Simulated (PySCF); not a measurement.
Single-point calculation of BH$_{4}$O (charge −1)

System: BH$_{4}$O, charge −1, SMILES [BH3-]O.
Method: CCSDT(Q)/STO-6G, RHF (PySCF 2.14.0).

The geometry comes from this level: GFN2-xTB.

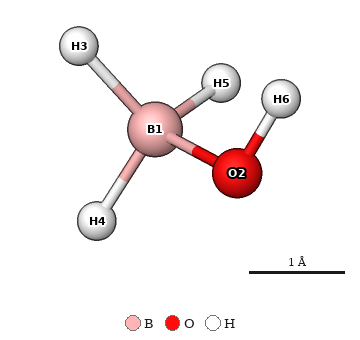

**Figure 1.** The input geometry (ball-and-stick view, seen at a tilt; atoms are numbered from 1 in the order of the input).

## The input (run.py)
```python
from pyscf import gto, cc

mol = gto.M(
    atom='''
B     -0.074670    -0.173680    -0.316420
O     -0.013550     1.016190     0.603980
H      1.062740    -0.650510    -0.499740
H     -0.542300     0.195170    -1.379270
H     -0.789000    -1.072510     0.169030
H      0.356770     0.685330     1.422430
''',
    verbose=3,
    spin=0,
    charge=-1,
    max_memory=1860,
    basis='sto-6g',
)

mf = mol.RHF()
mf.conv_tol = 1e-10
mf.kernel()
if not mf.converged:
    mf = mf.newton().run(mf.mo_coeff, mf.mo_occ)

mycc = cc.CCSDT(mf, frozen=2)
mycc.kernel()
e_bracket, e_q = mycc.ccsdt_q()
etot = mycc.e_tot + e_q
print('Final energy', etot)
```

Machine: 1 thread of Arm Neoverse V2, 24 GiB of memory available, shared host.

Launch command:
```bash
OMP_NUM_THREADS=1 python run.py
```

## Output
```
converged SCF energy = -101.390066211639
_make_eris_incore_RCCSDT

WARN: A large `blksize` is being used, which may cause large memory consumption
      for storing contraction intermediates. If memory is sufficient, consider using
      `pyscf.cc.rccsdt_highm.RCCSDT` instead.

RCCSDT converged
E(RCCSDT) = -101.4946756530031   E_corr = -0.104609441364202
E_corr(same-spin) = -0.00578146825305745
E_corr(oppo-spin) = -0.0988279731111446
_make_eris_incore_RCCSDT
Final energy -101.49464995379209
```

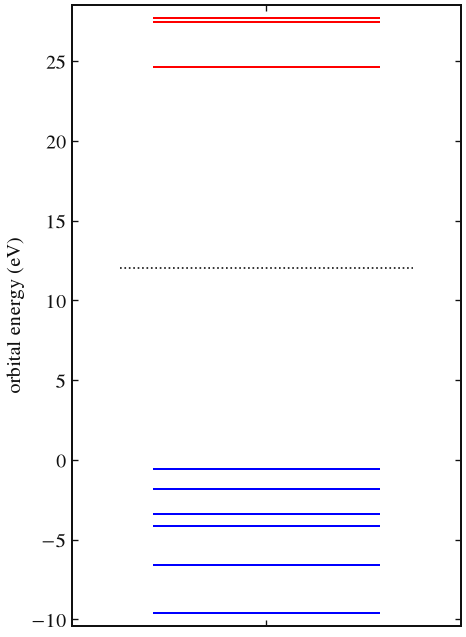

**Figure 2.** Orbital energies near the frontier (SCF reference); the dotted line parts filled from empty levels, and levels within 0.02 eV of each other stand side by side. Highest filled −0.55 eV, lowest empty 24.64 eV, 25.19 eV apart.

## Key numbers

- outcome: converged
- total energy: −101.494650 hartree
- SCF energy: −101.390066 hartree
- correlation energy: −0.104584 hartree
- basis functions: 14
- T1 diagnostic: 0.006
- HOMO of the SCF reference: −0.55 eV
- LUMO of the SCF reference: 24.64 eV
- wall time: 1.3 s
- peak memory: 0.12 GiB

## Remarks

The record of the run, not the program, notes: dipole of an ion depends on the origin.
